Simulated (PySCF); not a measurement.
# One shape, several levels: BeF2 (SMILES [F][Be][F])

Wanted: a comparison of 6 runs (HF/LANL2DZ, SVWN5/x2c-SVPall, SCS-MP2/TZV, SCS-MP2/cc-pVTZ-F12, CCSD/ma-def2-SVP) of BeF2. The job is set up through a Python script.

The calculation is run with PySCF 2.14.0.

14 further runs of the same task are left out: 3 that didn't finish, 11 set aside as unsound or not needed.

### 1 The molecule

The species is BeF2 (3 atoms), meant as a singlet with charge 0. As SMILES, `[F][Be][F]`. Geometry: a GFN2-xTB relaxation, a rough one for these elements and not checked as a minimum.

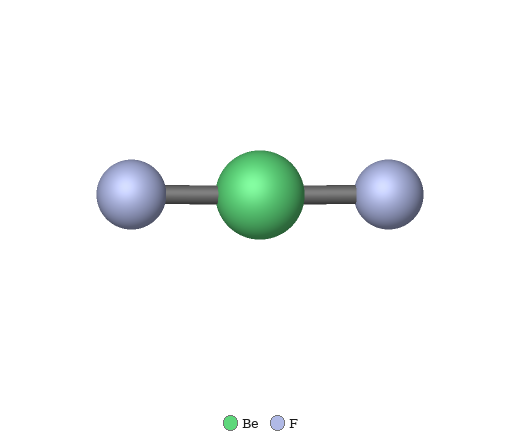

Viewed from a chosen angle; beryllium green, fluorine light blue.

### 2 The polarisability at HF/LANL2DZ (run 1)

File calc.py:

```python
import numpy
from pyscf import gto, scf
from pyscf.prop.polarizability import rhf

mol = gto.Mole()
mol.atom = '''
Be    -0.002860    -0.001640    -0.000220
F     -0.015000    -0.019520     1.368760
F      0.017860     0.021150    -1.368540
'''
mol.max_memory = 1860
mol.basis = 'lanl2dz'
mol.verbose = 3
mol.build()

myscf = scf.RHF(mol)
myscf.conv_tol = 1e-10
myscf.damp = 0.2
myscf.diis_start_cycle = 8
myscf.DIIS = scf.EDIIS
myscf.kernel()

energy = myscf.e_tot
print('Final energy', energy)
pol = rhf.Polarizability(myscf)
alpha = pol.polarizability()
print('isotropic polarizability %.4f bohr^3' % (numpy.trace(alpha) / 3))
alpha_w = pol.polarizability_with_freq(freq=0.1)
beta = pol.hyper_polarizability()
```

On the command line:

```sh
OMP_NUM_THREADS=1 python calc.py
```

Log:

```text
converged SCF energy = -213.679529225108
Final energy -213.67952922510776
isotropic polarizability 6.5817 bohr^3
```

Wall time 1.1 s (1 thread of Arm Neoverse V1, shared host); peak memory 0.12 GiB.

### 3 The charge distribution at SVWN5/x2c-SVPall (sfX2C) (run 2)

File calc.py:

```python
import numpy
from pyscf import gto, scf, dft, lo

mol = gto.Mole()
mol.atom = [
    ('Be', (-0.002860, -0.001640, -0.000220)),
    ('F', (-0.015000, -0.019520, 1.368760)),
    ('F', (0.017860, 0.021150, -1.368540)),
]
mol.verbose = 4
mol.max_memory = 1860
mol.basis = 'x2c-svpall'
mol.build()

mf = dft.RKS(mol)
mf.xc = 'svwn'
mf = mf.x2c()
mf.kernel()

energy = mf.e_tot
print(f'total energy: {energy:.8f} hartree')
mf.analyze()
quad = mf.quad_moment()
occ = mf.mo_coeff[:, mf.mo_occ > 0]
iaos = lo.vec_lowdin(lo.iao.iao(mol, occ), mf.get_ovlp())
c = iaos.T @ mf.get_ovlp() @ occ
pop_iao, q_iao = scf.hf.mulliken_pop(lo.iao.reference_mol(mol), (c * mf.mo_occ[mf.mo_occ > 0]) @ c.T, numpy.eye(c.shape[0]), verbose=0)
print('IAO charges', numpy.round(q_iao, 4))
```

On the command line:

```sh
OMP_NUM_THREADS=1 python calc.py
```

Log:

```text
PySCF version 2.14.0

[INPUT] num. atoms = 3
[INPUT] num. electrons = 22
[INPUT] charge = 0
[INPUT] spin (= nelec alpha-beta = 2S) = 0
[INPUT] symmetry False subgroup None
[INPUT] Mole.unit = angstrom
[INPUT] Symbol           X                Y                Z      unit          X                Y                Z       unit  Magmom
[INPUT]  1 Be    -0.002860000000  -0.001640000000  -0.000220000000 AA   -0.005404616716  -0.003099150844  -0.000415739747 Bohr   0.0
[INPUT]  2 F     -0.015000000000  -0.019520000000   1.368760000000 AA   -0.028345891868  -0.036887453952   2.586581530260 Bohr   0.0
[INPUT]  3 F      0.017860000000   0.021150000000  -1.368540000000 AA    0.033750508585   0.039967707535  -2.586165790512 Bohr   0.0

[... 68 lines left out ...]
Nuclear Repulsion Energy =              43.489081244530986
[... 7 lines left out ...]
MO #2   energy= -24.09752463082    occ= 2
[... 5 lines left out ...]
MO #8   energy= -0.384971990843991 occ= 2
[... 5 lines left out ...]
MO #14  energy= 0.0081587998892258 occ= 0
[... 5 lines left out ...]
MO #20  energy= 1.03652858828533   occ= 0
[... 5 lines left out ...]
MO #26  energy= 1.5456123088209    occ= 0
[... 5 lines left out ...]
MO #32  energy= 2.96967555373953   occ= 0
[... 48 lines left out ...]
Dipole moment(X, Y, Z, Debye): -0.02012, -0.01151, -0.00196
[... 2 lines left out ...]
IAO charges [ 1.7033 -0.8516 -0.8517]
```

Run time: 1.6 s. Hardware: 1 thread of Arm Neoverse V1, shared host; peak memory 0.14 GiB.

Atomic charges (e):

```
atom  Mulliken     IAO
 Be1    +0.660  +1.703
  F2    -0.330  -0.852
  F3    -0.330  -0.852
```

Runs 3 to 5 aren't shown in full; the table further down has their settings and results.

### 4 Energy and forces at CCSD/ma-def2-SVP (sfX2C) (run 6)

File input.py:

```python
# BeF2
from pyscf import gto, cc

mol = gto.M(
    atom='''
Be    -0.005405    -0.003099    -0.000416
F     -0.028346    -0.036887     2.586582
F      0.033751     0.039968    -2.586166
''',
    basis='ma-def2-svp',
    max_memory=1860,
    symmetry=True,
    verbose=4,
    unit='bohr',
)

hf = mol.RHF()
hf = hf.sfx2c1e()
hf.kernel()

mycc = cc.CCSD(hf, frozen=2)
mycc.kernel()
e_tot = mycc.e_tot
print('Final energy', e_tot)
grad = mycc.nuc_grad_method().kernel()
hf.analyze()
```

On the command line:

```sh
OMP_NUM_THREADS=1 python input.py
```

Log:

```text
PySCF version 2.14.0

[INPUT] num. atoms = 3
[INPUT] num. electrons = 22
[INPUT] charge = 0
[INPUT] spin (= nelec alpha-beta = 2S) = 0
[INPUT] symmetry True subgroup None
[INPUT] Mole.unit = bohr
[INPUT] Symbol           X                Y                Z      unit          X                Y                Z       unit  Magmom
[INPUT]  1 Be    -0.002860202825  -0.001639920177  -0.000220137720 AA   -0.005405000000  -0.003099000000  -0.000416000000 Bohr   0.0
[INPUT]  2 F     -0.015000057221  -0.019519759779   1.368760248576 AA   -0.028346000000  -0.036887000000   2.586582000000 Bohr   0.0
[INPUT]  3 F      0.017860260046   0.021150154766  -1.368540110856 AA    0.033751000000   0.039968000000  -2.586166000000 Bohr   0.0

[... 80 lines left out ...]
CCSD converged
[... 28 lines left out ...]
MO #1 (A' #1), energy= -26.3027531748644 occ= 2
[... 7 lines left out ...]
MO #9 (A' #8), energy= -0.66395480834318 occ= 2
[... 7 lines left out ...]
MO #17 (A" #4), energy= 0.151138511090559 occ= 0
[... 7 lines left out ...]
MO #25 (A' #19), energy= 0.386475531141821 occ= 0
[... 7 lines left out ...]
MO #33 (A' #25), energy= 1.77969737995211 occ= 0
[... 7 lines left out ...]
MO #41 (A' #31), energy= 3.40935899198477 occ= 0
[... 7 lines left out ...]
MO #49 (A' #36), energy= 4.20602990570772 occ= 0
[... 55 lines left out ...]
Dipole moment(X, Y, Z, Debye): -0.02615, -0.01496, -0.00275
```

Run time: 4.5 s. Hardware: 1 thread of Arm Neoverse V1, shared host; peak memory 0.22 GiB.

### 5 The series

```
run                                                            level            task  SCF convergence threshold  energy (Eh)  dipole moment (D) of the reference  HOMO energy (eV)  LUMO energy (eV)  wall time
  1                                                       HF/LANL2DZ  polarizability                      1e-10  -213.679529                                0.03            -17.42              2.01      1.1 s
  2                                         SVWN5/x2c-SVPall (sfX2C)      properties                      1e-09  -213.104800                                0.02             -9.65             -1.26      1.6 s
  3                                                      SCS-MP2/TZV          energy                      1e-09  -213.943380                                0.04            -17.29              0.78     0.83 s
  4  SCS-MP2/cc-pVTZ-F12 (density fitting with def2-universal-jkfit)          energy                      1e-09  -214.485703                                0.03            -17.22              0.42      1.5 s
  5                                                 CCSD/ma-def2-SVP        gradient                      1e-09  -213.919873                                0.03            -17.36              0.51      4.5 s
  6                                         CCSD/ma-def2-SVP (sfX2C)        gradient                      1e-09  -214.084670                                0.03            -17.34              0.50      4.5 s
```

### 6 What came out

| quantity | value |
| --- | --- |
| run 6: total energy | -214.08467 Eh |
| run 6: dipole moment (Hartree–Fock density) | 0.03 D |
| run 6: HOMO energy (Hartree–Fock orbitals) | -17.34 eV |
| run 6: LUMO energy (Hartree–Fock orbitals) | 0.50 eV |
| run 6: HOMO–LUMO gap (Hartree–Fock orbitals) | 17.84 eV |
| run 6: correlation energy (2 core orbitals frozen) | -418.6 mEh |
| run 6: T1 diagnostic | 0.014 |
| run 6: largest force on an atom | 1.085 eV/Å |

All runs together took 14 s, the longest 4.5 s.
